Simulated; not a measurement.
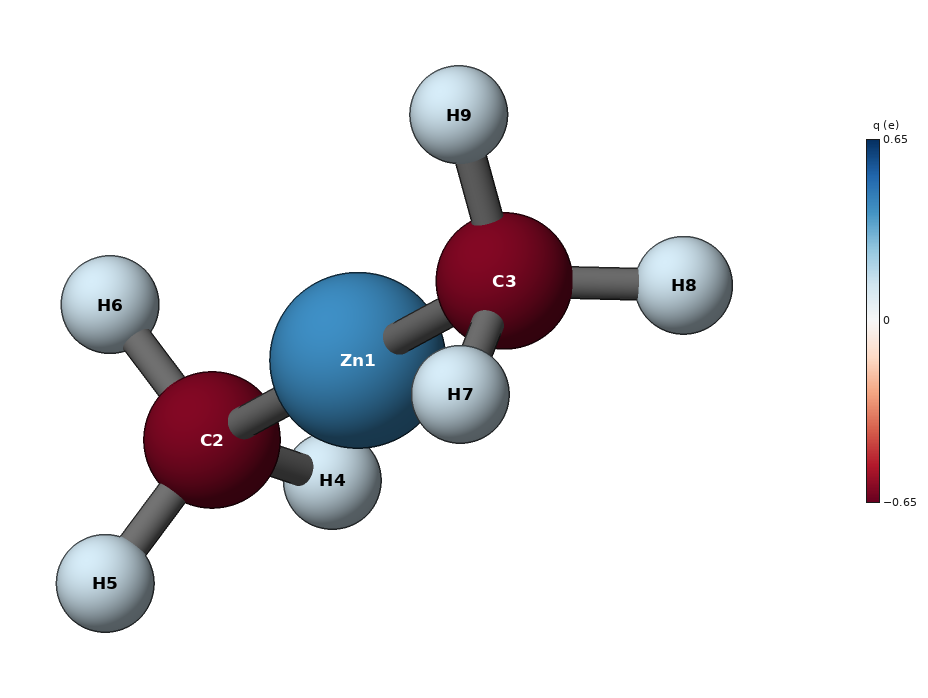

Atoms are coloured by their Mulliken charges. The geometry was computed by an optimisation with PBE0-D4/def2-TZVP. Method: RKS PBE0-D4/def2-TZVP.

List the Mulliken charges.

```json
{"atom": "Zn1", "value (e)": "0.42"}
{"atom": "C2", "value (e)": "−0.60"}
{"atom": "C3", "value (e)": "−0.60"}
{"atom": "H4", "value (e)": "0.13"}
{"atom": "H5", "value (e)": "0.13"}
{"atom": "H6", "value (e)": "0.13"}
{"atom": "H7", "value (e)": "0.13"}
{"atom": "H8", "value (e)": "0.13"}
{"atom": "H9", "value (e)": "0.13"}
```

Mulliken values depend strongly on the basis set and can even reverse the polarity of a bond.

Time and hardware: the PBE0-D4/def2-TZVP vibrational analysis behind this (9 atoms in its input) took 42 s of wall time on 8 threads of Arm Neoverse V1. The host was shared, so the time is rough. The program was a development build.
